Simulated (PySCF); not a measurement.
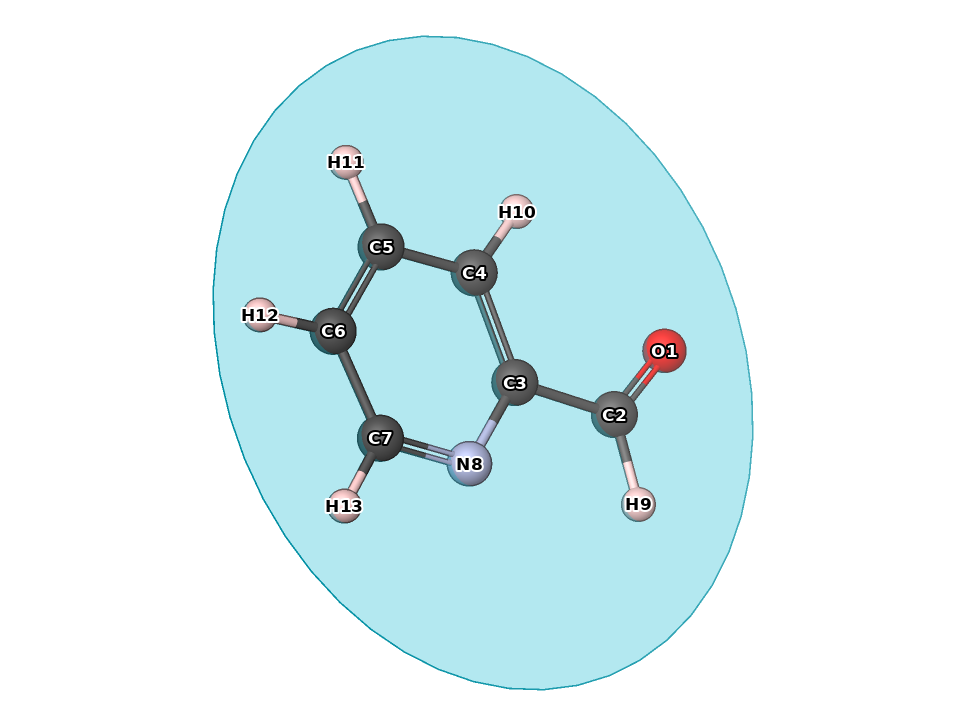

A disc through the centre of mass is drawn in. Depth is shown by fading: the farther an atom, the more it takes the colour of the background. Computed geometry: PBE0-D3(BJ)/def2-SVP optimisation. No frequency run is at hand to confirm it as a minimum.

Is the plane of the disc a mirror plane of the structure?

Yes. The reflection leaves O1, C2, C3, C4, C5, C6, C7, N8, H9, H10, H11, H12, H13 in place. The point group is Cs.

The PBE0-D3(BJ)/def2-SVP geometry optimisation behind this (13 atoms in its input) needed 36 s of wall time on one thread (processor not recorded).
